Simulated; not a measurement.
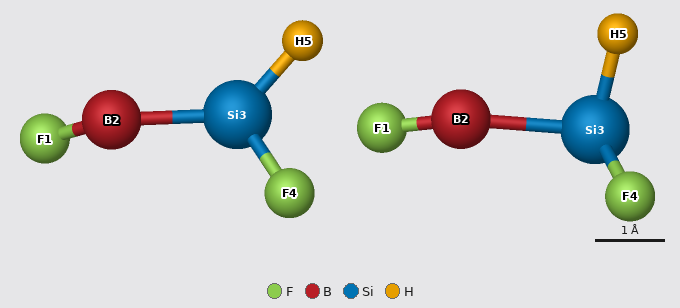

Two geometries of BSiHF2, drawn at one scale. One is the start of a relaxation, the other its converged end. The picture is a ball-and-stick view, seen at a tilt.

All numbers below come from an electronic-structure code, RKS PBE0-D4/def2-SVP. (no spin polarisation; force threshold 0.02 eV/Å; at most 40 steps)

**Which of the two is the end point?**

The right one is the relaxed one. The run prepares the start of a later molecular dynamics calculation, from a guessed geometry. The largest move after the best rigid fit is that of Si3, 0.40 Å. Largest moves by element: Si 0.40 Å, H 0.38 Å, F 0.23 Å, B 0.21 Å. Near-neighbour distances that change, for instance: B2–Si3 1.854 → 1.983 Å, Si3–H5 1.456 → 1.512 Å, F1–B2 1.311 → 1.270 Å, Si3–F4 1.631 → 1.644 Å. Among the angles between lasting bonds that change: B2–Si3–H5 132.7° → 97.0°, F1–B2–Si3 135.7° → 150.0°, B2–Si3–F4 114.0° → 107.1°. Over 7 accepted moves (8 points after the start) the energy falls by 0.519 eV. Largest force component: 1.9 eV/Å at the start, 0.0087 eV/Å at the end. The line search rejected the trial step at point 3 of the run, counted from 0.

Run time: the PBE0-D4/def2-SVP relaxation behind this (5 atoms in its input) took 19 s on one thread (processor not recorded). The command was `dft run input.yaml --threads 1 --pin off --max-ram 2048MiB --backend cpu --events-out ev --progress --plain --runs-dir out`. The program was a development build.
